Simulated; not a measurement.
Single-point calculation, with input and output: C2H6OSi

- system: C2H6OSi, SMILES CO[Si]C
- method: PBE/cc-pVDZ, RKS

The geometry comes from this level: PBE0-D4/def2-TZVP.

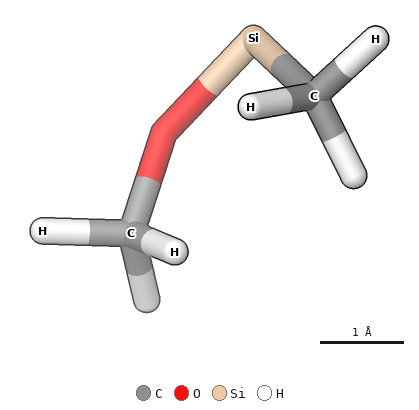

Fig. 1: The input geometry (stick view, seen at a tilt).

Input file
```yaml
basis:
  gaussian:
    orbitals: cc-pVDZ
crystal:
  periodic: [false, false, false]
  atoms:
    - symbol: C
      position_ang: [-0.453800, 1.262700, -0.782500]
    - symbol: O
      position_ang: [0.892900, 1.066700, -0.423500]
    - symbol: Si
      position_ang: [1.695100, -0.124400, 0.380400]
    - symbol: C
      position_ang: [0.308400, -1.365000, 0.803300]
    - symbol: H
      position_ang: [-0.527200, 1.344800, -1.869800]
    - symbol: H
      position_ang: [-1.097200, 0.445700, -0.445300]
    - symbol: H
      position_ang: [-0.809600, 2.197600, -0.342400]
    - symbol: H
      position_ang: [-0.184400, -1.751200, -0.097200]
    - symbol: H
      position_ang: [-0.467600, -0.912400, 1.432500]
    - symbol: H
      position_ang: [0.726300, -2.215800, 1.347400]
hamiltonian:
  xc: pbe
accuracy: high
output:
  orbitals: {seedname: orbitals}
```

Hardware: 1 thread of Arm Neoverse V2, 24 GiB of memory available, shared host.

Launch command:
```bash
dft run in.yaml --threads 1 --pin off --max-ram 2610MiB --events-out events.jsonl --progress --plain --runs-dir runs
```

What the program printed
```
Functional definition: PBE
  name "PBE"
  parameter kappa = 0.804
  parameter beta = 0.06672455060314922
  exchange = pbe_x(kappa = kappa, mu = beta*pi^2/3)
  correlation = pbe_c(beta = beta)
2166 factors; integrals over basis functions are off by at most 3.8e-9 eV
mean field evaluation 1: about -12074.4701 eV, gradient 7.3e1 eV
mean field evaluation 2: about -12030.6111 eV, gradient 1.5e2 eV
mean field evaluation 4: about -12086.4943 eV, gradient 9.2e0 eV
mean field evaluation 8: about -12086.7072 eV, gradient 6.7e-1 eV
mean field evaluation 16: about -12086.7084 eV, gradient 8.0e-5 eV
mean field -12086.70843826 eV, -444.1783424407 hartree, gradient 1.3e-8 eV, S^2 0.000000; 0 other end points of the search recorded, 0 dependent functions left out
reference -12086.70844157 eV, -444.1783425623 hartree; 20, 20 occupied and 70, 70 virtual orbitals, 2166 factors
Total energy: -12086.70844157 eV, -444.1783425623 hartree
```

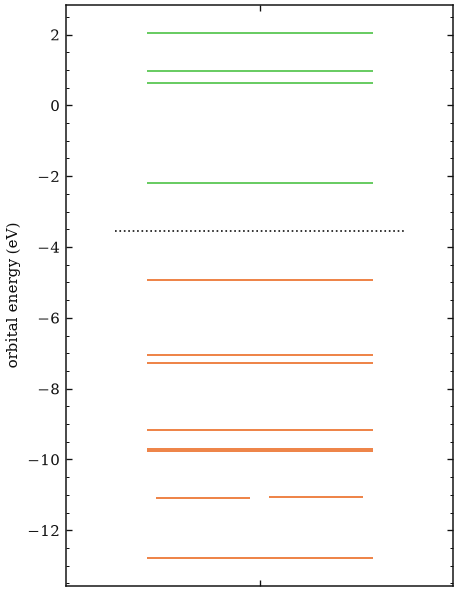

Fig. 2: Orbital energies near the frontier; the dotted line parts filled from empty levels, and levels within 0.02 eV of each other stand side by side. Highest filled −4.92 eV, lowest empty −2.19 eV, 2.73 eV apart.

Summary

| quantity | value |
| --- | --- |
| outcome | converged |
| total energy | −444.178343 hartree |
| basis functions | 90 |
| SCF solution under orbital rotations | stable |
| HOMO | −4.92 eV |
| LUMO | −2.19 eV |
| wall time | 7.5 s |
| peak memory | 0.25 GiB |
